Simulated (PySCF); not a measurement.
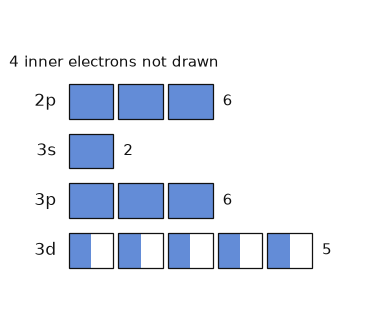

*The outer shells of the nominal configuration: a box for each of the 2l + 1 orbitals, shaded by the share of the shell that is filled, with the electron count at the right.*

**Atomic calculation for Cr⁺**

System: Cr⁺, configuration 1s2 2s2 2p6 3s2 3p6 3d5, multiplicity 6.
Method: unrestricted PBE, aug-cc-pVTZ, non-relativistic, point nucleus (PySCF).

## The input
```python
from pyscf import gto, scf, dft, mp, cc
import basis_set_exchange as bse
mol = gto.M(atom="Cr 0 0 0", charge=1, spin=5, symmetry="D2h",
            basis=gto.basis.parse(bse.get_basis("aug-cc-pVTZ", elements=["Cr"], fmt="nwchem")))
mf = dft.UKS(mol, xc="PBE")
mf.irrep_nelec = {'Ag': (5, 3), 'B1g': (1, 0), 'B2g': (1, 0), 'B3g': (1, 0), 'B1u': (2, 2), 'B2u': (2, 2), 'B3u': (2, 2)}
mf.kernel()
```

The script is an equivalent of what the driver set up; the driver started from orbitals of its own, so the log can be shorter than this script's would be, and it computed the properties (radii, ⟨L²⟩, response) afterwards. It held the occupations shell by shell, which the script's counts by irreducible representation don't always enforce.

Hardware: 1 CPU thread, shared host.

## The program's output (extracts)
```
damping factor = 0
level_shift factor = 0
DIIS = <class 'pyscf.scf.diis.CDIIS'>
diis_start_cycle = 1
diis_space = 10
diis_damp = 0
SCF conv_tol = 1e-09
SCF conv_tol_grad = None
number electrons alpha = 14  beta = 9
XC functionals = PBE
    J. P. Perdew, K. Burke, and M. Ernzerhof.,  Phys. Rev. Lett. 77, 3865 (1996)
    J. P. Perdew, K. Burke, and M. Ernzerhof.,  Phys. Rev. Lett. 78, 1396 (1997)
    J. P. Perdew, K. Burke, and M. Ernzerhof.,  Phys. Rev. Lett. 77, 3865 (1996)
    J. P. Perdew, K. Burke, and M. Ernzerhof.,  Phys. Rev. Lett. 78, 1396 (1997)
cycle= 1 E= -1043.951366204  delta_E= -0.00928  |g|= 0.124  |ddm|=  2.3
cycle= 2 E= -1043.94076263711  delta_E= 0.0106  |g|= 0.252  |ddm|= 0.761
cycle= 3 E= -1043.95607700731  delta_E= -0.0153  |g|= 0.0179  |ddm|= 0.693
cycle= 4 E= -1043.95617683743  delta_E= -9.98e-05  |g|= 0.000273  |ddm|= 0.0166
cycle= 5 E= -1043.9561768535  delta_E= -1.61e-08  |g|= 2.49e-05  |ddm|= 0.000994
cycle= 6 E= -1043.95617685366  delta_E= -1.62e-10  |g|= 2.42e-07  |ddm|= 4.86e-05
converged SCF energy = -1043.95617685366  <S^2> = 8.7501391  2S+1 = 6.0000464
```

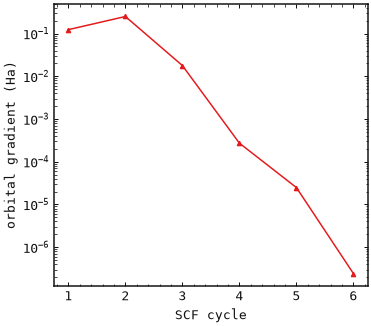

*Convergence: orbital gradient against the SCF cycle.*

The residual comes down, with one marked jump up, by a factor of about 2, at step 2. It goes from 0.12 to 2.4×10⁻⁷ in 6 steps.

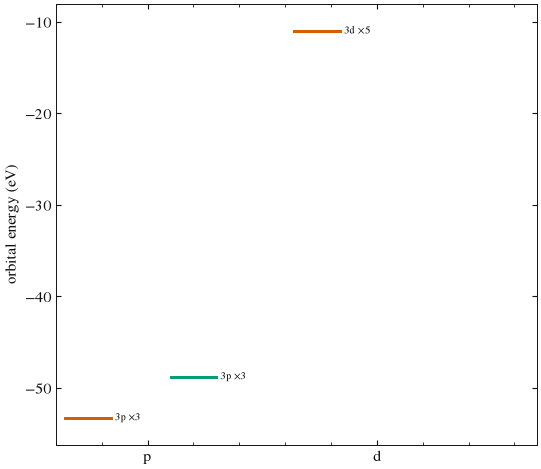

*Orbital energies of the mean field, from the top down to −53.2 eV, by angular momentum, α spin at the left of each column and β at the right; ×n counts the orbitals under one label.*

The highest filled orbital is 3d α at −11.0 eV, the lowest empty one s α at −10.3 eV.

## Results in brief

```tsv
quantity	value
outcome	converged
total energy	−1043.9562 hartree
kinetic energy	1042.2263 hartree
⟨S²⟩	8.750
SCF iterations	6
CPU time	1.7 s (integrals apart)
```
